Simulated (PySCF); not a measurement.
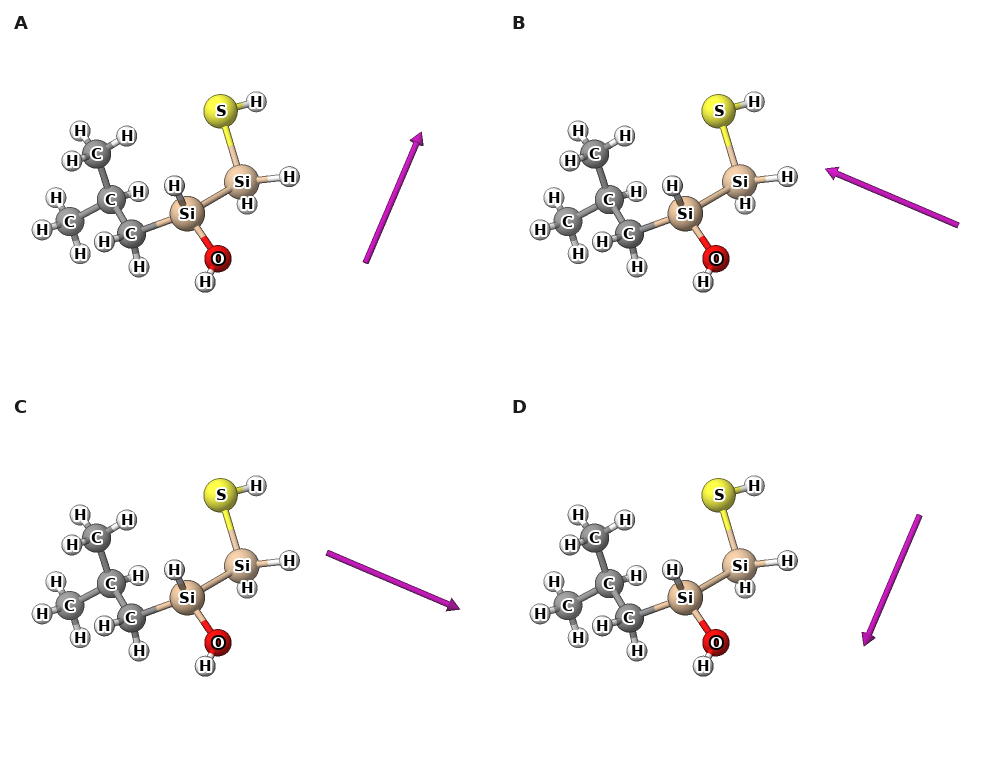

The same molecule four times, each with an arrow. The geometry was computed by an optimisation with GFN2-xTB. No frequency run is at hand to confirm it as a minimum. Properties computed with PBE0/pcSseg-1, gas phase (PySCF 2.14.0).

Question: Which arrow points along the dipole moment, from the negative to the positive end?

Answer: D. The dipole moment is 2.33 D.

The geometry is semi-empirical. Around Si such bond lengths and angles can be off by a tenth of an ångström or more and by several degrees, and values that hang on the shape move with them.

Timing: the PBE0/pcSseg-1 NMR shielding run behind this (22 atoms in its input) took 98 s of wall time on one thread of Arm Neoverse N1, with a peak memory of 1.1 GiB. The host was shared with other jobs, which can slow a run.
